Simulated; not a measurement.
# Molecular dynamics of SiNH₅ (part 1 of 4)

The run: molecular dynamics of SiNH₅. Method and program: RHF/def2-TZVP.

It belongs to a series of runs on one base structure; here: dynamics from the highest image of the converged band. Figures and captions count atoms from 1; the log counts them from 0 in places.

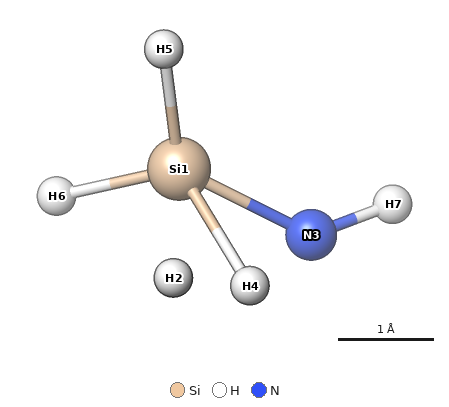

*The input geometry (ball-and-stick view, seen at a tilt; atoms are numbered from 1 in the order of the input).*

The input
```yaml
crystal:
  periodic: [false, false, false]
  atoms:
    - { symbol: Si, position_ang: [-0.524091, -0.189729, -0.090705] }
    - { symbol: H, position_ang: [0.459248, -0.469275, 1.324817] }
    - { symbol: "N", position_ang: [0.794445, 0.452587, -0.745421] }
    - { symbol: H, position_ang: [0.944392, 0.013396, 0.711083] }
    - { symbol: H, position_ang: [-1.64504, 0.55259, 0.52049] }
    - { symbol: H, position_ang: [-0.99712, -1.561148, -0.350395] }
    - { symbol: H, position_ang: [0.968166, 1.201777, -1.369869] }
basis:
  gaussian: { orbitals: def2-TZVP }
hamiltonian:
  xc: hf
md:
  timestep: 0.5
  n_steps: 200
  ensemble: nve
  temperature: 100.0
  initial_velocities: maxwell_boltzmann
  seed: 8964
```

Launched with:
```bash
dft run input.yaml --threads 2 --pin off --max-ram 3072MiB --backend cpu --events-out ev --progress --plain --runs-dir out
```

Log
```
Engine: dft, x86_64-unknown-linux-gnu
Functional definition: HF
  exchange = exact_x
  correlation = 0
710 factors; their error is unknown
mean field evaluation 1: about -9415.8197 eV, gradient 4.4e1 eV
mean field evaluation 2: about -9417.8315 eV, gradient 3.3e1 eV
mean field evaluation 4: about -9420.1942 eV, gradient 3.6e-1 eV
mean field evaluation 8: about -9420.3670 eV, gradient 4.3e-5 eV
mean field -9420.36702273 eV, -346.1921027311 hartree, gradient 1.1e-5 eV, S^2 0.000000; 0 other end points of the search recorded, 0 dependent functions left out
the calculation of the forces begins
reference -9420.36702273 eV, -346.1921027311 hartree; 13, 13 occupied and 85, 85 virtual orbitals, 710 factors
md step     0: t =     0.00 fs  T =   100.0 K  F+E_penalty+E_count = -9420.36702273 eV  E_kin = 0.064630 eV  conserved = -9420.30239273 eV  (33 SCF iters)
these checks for a lower state are left out or cut short: starts, cluster_reference, orbital_swaps, neighbouring_geometries, increment
710 factors; their error is unknown
mean field evaluation 16: about -9420.3660 eV, gradient 1.2e-4 eV
mean field -9420.36601601 eV, -346.1920657350 hartree, gradient 2.6e-5 eV, S^2 0.000000; 0 other end points of the search recorded, 0 dependent functions left out
the calculation of the forces begins
reference -9420.36601601 eV, -346.1920657350 hartree; 13, 13 occupied and 85, 85 virtual orbitals, 710 factors
md step     1: t =     0.50 fs  T =    98.5 K  F+E_penalty+E_count = -9420.36601601 eV  E_kin = 0.063642 eV  conserved = -9420.30237353 eV  (30 SCF iters)
[... from here on the SCF iterations and repeated set-up lines of each step are left out, up to the last step ...]
md step     2: t =     1.00 fs  T =    94.4 K  F+E_penalty+E_count = -9420.36332697 eV  E_kin = 0.060998 eV  conserved = -9420.30232871 eV  (30 SCF iters)
md step     3: t =     1.50 fs  T =    88.8 K  F+E_penalty+E_count = -9420.35964716 eV  E_kin = 0.057375 eV  conserved = -9420.30227252 eV  (30 SCF iters)
md step     4: t =     2.00 fs  T =    83.0 K  F+E_penalty+E_count = -9420.35584981 eV  E_kin = 0.053630 eV  conserved = -9420.30221997 eV  (30 SCF iters)
md step     5: t =     2.50 fs  T =    78.3 K  F+E_penalty+E_count = -9420.35275550 eV  E_kin = 0.050575 eV  conserved = -9420.30218050 eV  (31 SCF iters)
md step     6: t =     3.00 fs  T =    75.5 K  F+E_penalty+E_count = -9420.35098239 eV  E_kin = 0.048828 eV  conserved = -9420.30215457 eV  (32 SCF iters)
md step     7: t =     3.50 fs  T =    75.5 K  F+E_penalty+E_count = -9420.35094008 eV  E_kin = 0.048807 eV  conserved = -9420.30213284 eV  (32 SCF iters)
md step     8: t =     4.00 fs  T =    78.7 K  F+E_penalty+E_count = -9420.35297799 eV  E_kin = 0.050880 eV  conserved = -9420.30209835 eV  (31 SCF iters)
md step     9: t =     4.50 fs  T =    86.1 K  F+E_penalty+E_count = -9420.35765078 eV  E_kin = 0.055620 eV  conserved = -9420.30203124 eV  (32 SCF iters)
md step    10: t =     5.00 fs  T =    99.2 K  F+E_penalty+E_count = -9420.36602954 eV  E_kin = 0.064117 eV  conserved = -9420.30191298 eV  (32 SCF iters)
md step    11: t =     5.50 fs  T =   121.1 K  F+E_penalty+E_count = -9420.37999326 eV  E_kin = 0.078266 eV  conserved = -9420.30172708 eV  (32 SCF iters)
md step    12: t =     6.00 fs  T =   156.3 K  F+E_penalty+E_count = -9420.40249419 eV  E_kin = 0.101041 eV  conserved = -9420.30145340 eV  (32 SCF iters)
md step    13: t =     6.50 fs  T =   211.7 K  F+E_penalty+E_count = -9420.43789104 eV  E_kin = 0.136834 eV  conserved = -9420.30105749 eV  (31 SCF iters)
md step    14: t =     7.00 fs  T =   297.1 K  F+E_penalty+E_count = -9420.49251911 eV  E_kin = 0.192036 eV  conserved = -9420.30048360 eV  (30 SCF iters)
md step    15: t =     7.50 fs  T =   427.0 K  F+E_penalty+E_count = -9420.57560990 eV  E_kin = 0.275940 eV  conserved = -9420.29966950 eV  (30 SCF iters)
md step    16: t =     8.00 fs  T =   621.6 K  F+E_penalty+E_count = -9420.70035032 eV  E_kin = 0.401739 eV  conserved = -9420.29861156 eV  (30 SCF iters)
md step    17: t =     8.50 fs  T =   907.6 K  F+E_penalty+E_count = -9420.88412920 eV  E_kin = 0.586610 eV  conserved = -9420.29751930 eV  (29 SCF iters)
md step    18: t =     9.00 fs  T =  1313.1 K  F+E_penalty+E_count = -9421.14572966 eV  E_kin = 0.848657 eV  conserved = -9420.29707253 eV  (29 SCF iters)
md step    19: t =     9.50 fs  T =  1852.4 K  F+E_penalty+E_count = -9421.49584214 eV  E_kin = 1.197212 eV  conserved = -9420.29863064 eV  (29 SCF iters)
md step    20: t =    10.00 fs  T =  2497.9 K  F+E_penalty+E_count = -9421.91824132 eV  E_kin = 1.614375 eV  conserved = -9420.30386624 eV  (29 SCF iters)
md step    21: t =    10.50 fs  T =  3148.5 K  F+E_penalty+E_count = -9422.34776543 eV  E_kin = 2.034863 eV  conserved = -9420.31290273 eV  (52 SCF iters)
md step    22: t =    11.00 fs  T =  3640.0 K  F+E_penalty+E_count = -9422.67305764 eV  E_kin = 2.352516 eV  conserved = -9420.32054136 eV  (27 SCF iters)
md step    23: t =    11.50 fs  T =  3866.3 K  F+E_penalty+E_count = -9422.81432142 eV  E_kin = 2.498794 eV  conserved = -9420.31552770 eV  (27 SCF iters)
md step    24: t =    12.00 fs  T =  3970.1 K  F+E_penalty+E_count = -9422.86417823 eV  E_kin = 2.565870 eV  conserved = -9420.29830791 eV  (28 SCF iters)
md step    25: t =    12.50 fs  T =  4258.7 K  F+E_penalty+E_count = -9423.04906055 eV  E_kin = 2.752429 eV  conserved = -9420.29663109 eV  (28 SCF iters)
md step    26: t =    13.00 fs  T =  4752.9 K  F+E_penalty+E_count = -9423.38706225 eV  E_kin = 3.071787 eV  conserved = -9420.31527535 eV  (27 SCF iters)
md step    27: t =    13.50 fs  T =  5121.4 K  F+E_penalty+E_count = -9423.63538381 eV  E_kin = 3.309987 eV  conserved = -9420.32539644 eV  (27 SCF iters)
md step    28: t =    14.00 fs  T =  5133.5 K  F+E_penalty+E_count = -9423.63857366 eV  E_kin = 3.317750 eV  conserved = -9420.32082341 eV  (27 SCF iters)
md step    29: t =    14.50 fs  T =  4838.4 K  F+E_penalty+E_count = -9423.43915429 eV  E_kin = 3.127088 eV  conserved = -9420.31206666 eV  (27 SCF iters)
md step    30: t =    15.00 fs  T =  4405.5 K  F+E_penalty+E_count = -9423.15258295 eV  E_kin = 2.847283 eV  conserved = -9420.30530016 eV  (28 SCF iters)
md step    31: t =    15.50 fs  T =  3982.2 K  F+E_penalty+E_count = -9422.87512915 eV  E_kin = 2.573666 eV  conserved = -9420.30146298 eV  (29 SCF iters)
md step    32: t =    16.00 fs  T =  3657.4 K  F+E_penalty+E_count = -9422.66364523 eV  E_kin = 2.363807 eV  conserved = -9420.29983814 eV  (29 SCF iters)
md step    33: t =    16.50 fs  T =  3471.3 K  F+E_penalty+E_count = -9422.54307891 eV  E_kin = 2.243478 eV  conserved = -9420.29960091 eV  (29 SCF iters)
md step    34: t =    17.00 fs  T =  3431.3 K  F+E_penalty+E_count = -9422.51776707 eV  E_kin = 2.217679 eV  conserved = -9420.30008802 eV  (30 SCF iters)
md step    35: t =    17.50 fs  T =  3528.1 K  F+E_penalty+E_count = -9422.58102665 eV  E_kin = 2.280213 eV  conserved = -9420.30081366 eV  (31 SCF iters)
md step    36: t =    18.00 fs  T =  3745.5 K  F+E_penalty+E_count = -9422.72225012 eV  E_kin = 2.420716 eV  conserved = -9420.30153421 eV  (31 SCF iters)
md step    37: t =    18.50 fs  T =  4066.4 K  F+E_penalty+E_count = -9422.93045470 eV  E_kin = 2.628106 eV  conserved = -9420.30234821 eV  (31 SCF iters)
md step    38: t =    19.00 fs  T =  4470.1 K  F+E_penalty+E_count = -9423.19281435 eV  E_kin = 2.889003 eV  conserved = -9420.30381158 eV  (30 SCF iters)
md step    39: t =    19.50 fs  T =  4919.5 K  F+E_penalty+E_count = -9423.48656366 eV  E_kin = 3.179466 eV  conserved = -9420.30709795 eV  (29 SCF iters)
md step    40: t =    20.00 fs  T =  5335.6 K  F+E_penalty+E_count = -9423.76248054 eV  E_kin = 3.448415 eV  conserved = -9420.31406570 eV  (28 SCF iters)
md step    41: t =    20.50 fs  T =  5562.3 K  F+E_penalty+E_count = -9423.92111560 eV  E_kin = 3.594891 eV  conserved = -9420.32622484 eV  (27 SCF iters)
md step    42: t =    21.00 fs  T =  5358.9 K  F+E_penalty+E_count = -9423.80289573 eV  E_kin = 3.463478 eV  conserved = -9420.33941738 eV  (27 SCF iters)
md step    43: t =    21.50 fs  T =  4552.4 K  F+E_penalty+E_count = -9423.27565203 eV  E_kin = 2.942245 eV  conserved = -9420.33340720 eV  (27 SCF iters)
md step    44: t =    22.00 fs  T =  3460.7 K  F+E_penalty+E_count = -9422.52762503 eV  E_kin = 2.236625 eV  conserved = -9420.29099953 eV  (28 SCF iters)
md step    45: t =    22.50 fs  T =  2973.6 K  F+E_penalty+E_count = -9422.19356698 eV  E_kin = 1.921850 eV  conserved = -9420.27171745 eV  (28 SCF iters)
md step    46: t =    23.00 fs  T =  3424.6 K  F+E_penalty+E_count = -9422.52687186 eV  E_kin = 2.213324 eV  conserved = -9420.31354778 eV  (28 SCF iters)
md step    47: t =    23.50 fs  T =  4047.2 K  F+E_penalty+E_count = -9422.95543876 eV  E_kin = 2.615704 eV  conserved = -9420.33973523 eV  (28 SCF iters)
md step    48: t =    24.00 fs  T =  4163.6 K  F+E_penalty+E_count = -9423.02335636 eV  E_kin = 2.690919 eV  conserved = -9420.33243686 eV  (27 SCF iters)
md step    49: t =    24.50 fs  T =  3763.1 K  F+E_penalty+E_count = -9422.74970445 eV  E_kin = 2.432108 eV  conserved = -9420.31759682 eV  (29 SCF iters)
md step    50: t =    25.00 fs  T =  3109.1 K  F+E_penalty+E_count = -9422.31638672 eV  E_kin = 2.009395 eV  conserved = -9420.30699145 eV  (28 SCF iters)
md step    51: t =    25.50 fs  T =  2430.3 K  F+E_penalty+E_count = -9421.87187885 eV  E_kin = 1.570686 eV  conserved = -9420.30119300 eV  (30 SCF iters)
md step    52: t =    26.00 fs  T =  1862.7 K  F+E_penalty+E_count = -9421.50237699 eV  E_kin = 1.203889 eV  conserved = -9420.29848837 eV  (31 SCF iters)
md step    53: t =    26.50 fs  T =  1473.3 K  F+E_penalty+E_count = -9421.24976885 eV  E_kin = 0.952210 eV  conserved = -9420.29755868 eV  (31 SCF iters)
md step    54: t =    27.00 fs  T =  1286.8 K  F+E_penalty+E_count = -9421.12929131 eV  E_kin = 0.831647 eV  conserved = -9420.29764386 eV  (31 SCF iters)
md step    55: t =    27.50 fs  T =  1303.1 K  F+E_penalty+E_count = -9421.14049026 eV  E_kin = 0.842166 eV  conserved = -9420.29832424 eV  (31 SCF iters)
md step    56: t =    28.00 fs  T =  1507.0 K  F+E_penalty+E_count = -9421.27344516 eV  E_kin = 0.973972 eV  conserved = -9420.29947300 eV  (30 SCF iters)
md step    57: t =    28.50 fs  T =  1871.0 K  F+E_penalty+E_count = -9421.51066610 eV  E_kin = 1.209250 eV  conserved = -9420.30141614 eV  (29 SCF iters)
md step    58: t =    29.00 fs  T =  2347.5 K  F+E_penalty+E_count = -9421.82240096 eV  E_kin = 1.517213 eV  conserved = -9420.30518820 eV  (56 SCF iters)
md step    59: t =    29.50 fs  T =  2846.7 K  F+E_penalty+E_count = -9422.15230774 eV  E_kin = 1.839792 eV  conserved = -9420.31251537 eV  (29 SCF iters)
md step    60: t =    30.00 fs  T =  3205.8 K  F+E_penalty+E_count = -9422.39616018 eV  E_kin = 2.071932 eV  conserved = -9420.32422774 eV  (29 SCF iters)
md step    61: t =    30.50 fs  T =  3199.7 K  F+E_penalty+E_count = -9422.40226178 eV  E_kin = 2.067951 eV  conserved = -9420.33431083 eV  (29 SCF iters)
md step    62: t =    31.00 fs  T =  2718.3 K  F+E_penalty+E_count = -9422.07998248 eV  E_kin = 1.756809 eV  conserved = -9420.32317344 eV  (28 SCF iters)
md step    63: t =    31.50 fs  T =  2129.6 K  F+E_penalty+E_count = -9421.66251344 eV  E_kin = 1.376361 eV  conserved = -9420.28615265 eV  (29 SCF iters)
md step    64: t =    32.00 fs  T =  2159.0 K  F+E_penalty+E_count = -9421.67645264 eV  E_kin = 1.395361 eV  conserved = -9420.28109157 eV  (30 SCF iters)
md step    65: t =    32.50 fs  T =  2892.3 K  F+E_penalty+E_count = -9422.18762632 eV  E_kin = 1.869296 eV  conserved = -9420.31833007 eV  (29 SCF iters)
md step    66: t =    33.00 fs  T =  3624.4 K  F+E_penalty+E_count = -9422.67831014 eV  E_kin = 2.342469 eV  conserved = -9420.33584141 eV  (28 SCF iters)
md step    67: t =    33.50 fs  T =  3866.2 K  F+E_penalty+E_count = -9422.82682611 eV  E_kin = 2.498724 eV  conserved = -9420.32810200 eV  (28 SCF iters)
md step    68: t =    34.00 fs  T =  3655.4 K  F+E_penalty+E_count = -9422.67826249 eV  E_kin = 2.362489 eV  conserved = -9420.31577361 eV  (29 SCF iters)
md step    69: t =    34.50 fs  T =  3214.4 K  F+E_penalty+E_count = -9422.38470583 eV  E_kin = 2.077460 eV  conserved = -9420.30724622 eV  (29 SCF iters)
md step    70: t =    35.00 fs  T =  2725.4 K  F+E_penalty+E_count = -9422.06406504 eV  E_kin = 1.761404 eV  conserved = -9420.30266113 eV  (30 SCF iters)
md step    71: t =    35.50 fs  T =  2294.3 K  F+E_penalty+E_count = -9421.78327698 eV  E_kin = 1.482794 eV  conserved = -9420.30048254 eV  (30 SCF iters)
md step    72: t =    36.00 fs  T =  1974.1 K  F+E_penalty+E_count = -9421.57540417 eV  E_kin = 1.275889 eV  conserved = -9420.29951519 eV  (31 SCF iters)
md step    73: t =    36.50 fs  T =  1789.6 K  F+E_penalty+E_count = -9421.45568915 eV  E_kin = 1.156595 eV  conserved = -9420.29909397 eV  (31 SCF iters)
md step    74: t =    37.00 fs  T =  1751.7 K  F+E_penalty+E_count = -9421.43102948 eV  E_kin = 1.132113 eV  conserved = -9420.29891660 eV  (31 SCF iters)
md step    75: t =    37.50 fs  T =  1865.2 K  F+E_penalty+E_count = -9421.50440698 eV  E_kin = 1.205503 eV  conserved = -9420.29890401 eV  (31 SCF iters)
md step    76: t =    38.00 fs  T =  2130.5 K  F+E_penalty+E_count = -9421.67606095 eV  E_kin = 1.376919 eV  conserved = -9420.29914240 eV  (31 SCF iters)
md step    77: t =    38.50 fs  T =  2541.1 K  F+E_penalty+E_count = -9421.94220701 eV  E_kin = 1.642309 eV  conserved = -9420.29989806 eV  (29 SCF iters)
md step    78: t =    39.00 fs  T =  3078.2 K  F+E_penalty+E_count = -9422.29111765 eV  E_kin = 1.989430 eV  conserved = -9420.30168796 eV  (29 SCF iters)
md step    79: t =    39.50 fs  T =  3698.5 K  F+E_penalty+E_count = -9422.69569379 eV  E_kin = 2.390355 eV  conserved = -9420.30533835 eV  (29 SCF iters)
md step    80: t =    40.00 fs  T =  4317.5 K  F+E_penalty+E_count = -9423.10218185 eV  E_kin = 2.790429 eV  conserved = -9420.31175332 eV  (29 SCF iters)
md step    81: t =    40.50 fs  T =  4795.2 K  F+E_penalty+E_count = -9423.41971068 eV  E_kin = 3.099114 eV  conserved = -9420.32059661 eV  (26 SCF iters)
md step    82: t =    41.00 fs  T =  4958.6 K  F+E_penalty+E_count = -9423.53166895 eV  E_kin = 3.204759 eV  conserved = -9420.32691038 eV  (27 SCF iters)
md step    83: t =    41.50 fs  T =  4726.1 K  F+E_penalty+E_count = -9423.37407463 eV  E_kin = 3.054501 eV  conserved = -9420.31957372 eV  (26 SCF iters)
md step    84: t =    42.00 fs  T =  4302.4 K  F+E_penalty+E_count = -9423.07857830 eV  E_kin = 2.780643 eV  conserved = -9420.29793559 eV  (28 SCF iters)
md step    85: t =    42.50 fs  T =  4104.0 K  F+E_penalty+E_count = -9422.94343127 eV  E_kin = 2.652408 eV  conserved = -9420.29102371 eV  (28 SCF iters)
md step    86: t =    43.00 fs  T =  4257.9 K  F+E_penalty+E_count = -9423.06042571 eV  E_kin = 2.751879 eV  conserved = -9420.30854676 eV  (28 SCF iters)
md step    87: t =    43.50 fs  T =  4450.6 K  F+E_penalty+E_count = -9423.19739106 eV  E_kin = 2.876419 eV  conserved = -9420.32097171 eV  (28 SCF iters)
md step    88: t =    44.00 fs  T =  4394.9 K  F+E_penalty+E_count = -9423.15887208 eV  E_kin = 2.840400 eV  conserved = -9420.31847165 eV  (28 SCF iters)
md step    89: t =    44.50 fs  T =  4084.0 K  F+E_penalty+E_count = -9422.95024533 eV  E_kin = 2.639521 eV  conserved = -9420.31072478 eV  (28 SCF iters)
md step    90: t =    45.00 fs  T =  3656.9 K  F+E_penalty+E_count = -9422.66798265 eV  E_kin = 2.363483 eV  conserved = -9420.30450010 eV  (28 SCF iters)
md step    91: t =    45.50 fs  T =  3246.0 K  F+E_penalty+E_count = -9422.39901011 eV  E_kin = 2.097861 eV  conserved = -9420.30114884 eV  (29 SCF iters)
md step    92: t =    46.00 fs  T =  2929.5 K  F+E_penalty+E_count = -9422.19327941 eV  E_kin = 1.893320 eV  conserved = -9420.29995920 eV  (28 SCF iters)
md step    93: t =    46.50 fs  T =  2739.0 K  F+E_penalty+E_count = -9422.07017811 eV  E_kin = 1.770218 eV  conserved = -9420.29995988 eV  (29 SCF iters)
md step    94: t =    47.00 fs  T =  2678.2 K  F+E_penalty+E_count = -9422.03133119 eV  E_kin = 1.730893 eV  conserved = -9420.30043841 eV  (29 SCF iters)
md step    95: t =    47.50 fs  T =  2738.1 K  F+E_penalty+E_count = -9422.07066900 eV  E_kin = 1.769647 eV  conserved = -9420.30102235 eV  (29 SCF iters)
md step    96: t =    48.00 fs  T =  2906.1 K  F+E_penalty+E_count = -9422.17988616 eV  E_kin = 1.878228 eV  conserved = -9420.30165771 eV  (30 SCF iters)
md step    97: t =    48.50 fs  T =  3166.9 K  F+E_penalty+E_count = -9422.34933459 eV  E_kin = 2.046739 eV  conserved = -9420.30259593 eV  (54 SCF iters)
md step    98: t =    49.00 fs  T =  3496.9 K  F+E_penalty+E_count = -9422.56446947 eV  E_kin = 2.260039 eV  conserved = -9420.30443061 eV  (29 SCF iters)
md step    99: t =    49.50 fs  T =  3851.8 K  F+E_penalty+E_count = -9422.79752143 eV  E_kin = 2.489408 eV  conserved = -9420.30811370 eV  (28 SCF iters)
md step   100: t =    50.00 fs  T =  4147.4 K  F+E_penalty+E_count = -9422.99500559 eV  E_kin = 2.680457 eV  conserved = -9420.31454867 eV  (28 SCF iters)
md step   101: t =    50.50 fs  T =  4249.4 K  F+E_penalty+E_count = -9423.06905661 eV  E_kin = 2.746373 eV  conserved = -9420.32268343 eV  (28 SCF iters)
md step   102: t =    51.00 fs  T =  4018.3 K  F+E_penalty+E_count = -9422.92247967 eV  E_kin = 2.597034 eV  conserved = -9420.32544597 eV  (28 SCF iters)
md step   103: t =    51.50 fs  T =  3475.0 K  F+E_penalty+E_count = -9422.55729826 eV  E_kin = 2.245896 eV  conserved = -9420.31140236 eV  (28 SCF iters)
md step   104: t =    52.00 fs  T =  2967.6 K  F+E_penalty+E_count = -9422.20798256 eV  E_kin = 1.917943 eV  conserved = -9420.29003910 eV  (28 SCF iters)
md step   105: t =    52.50 fs  T =  2900.1 K  F+E_penalty+E_count = -9422.16975112 eV  E_kin = 1.874364 eV  conserved = -9420.29538705 eV  (27 SCF iters)
md step   106: t =    53.00 fs  T =  3178.2 K  F+E_penalty+E_count = -9422.37209311 eV  E_kin = 2.054058 eV  conserved = -9420.31803501 eV  (28 SCF iters)
md step   107: t =    53.50 fs  T =  3352.9 K  F+E_penalty+E_count = -9422.49250717 eV  E_kin = 2.166980 eV  conserved = -9420.32552751 eV  (28 SCF iters)
md step   108: t =    54.00 fs  T =  3195.1 K  F+E_penalty+E_count = -9422.38363511 eV  E_kin = 2.065019 eV  conserved = -9420.31861607 eV  (28 SCF iters)
md step   109: t =    54.50 fs  T =  2787.4 K  F+E_penalty+E_count = -9422.11087447 eV  E_kin = 1.801495 eV  conserved = -9420.30937924 eV  (28 SCF iters)
md step   110: t =    55.00 fs  T =  2308.4 K  F+E_penalty+E_count = -9421.79489427 eV  E_kin = 1.491918 eV  conserved = -9420.30297587 eV  (28 SCF iters)
```

Time and hardware: the run behind this (7 atoms in its input) needed 53 s on 2 threads of Intel Xeon 6975P-C (Granite Rapids), with a peak memory of 0.16 GiB. The host was shared, so the time is rough. The program was a development build.
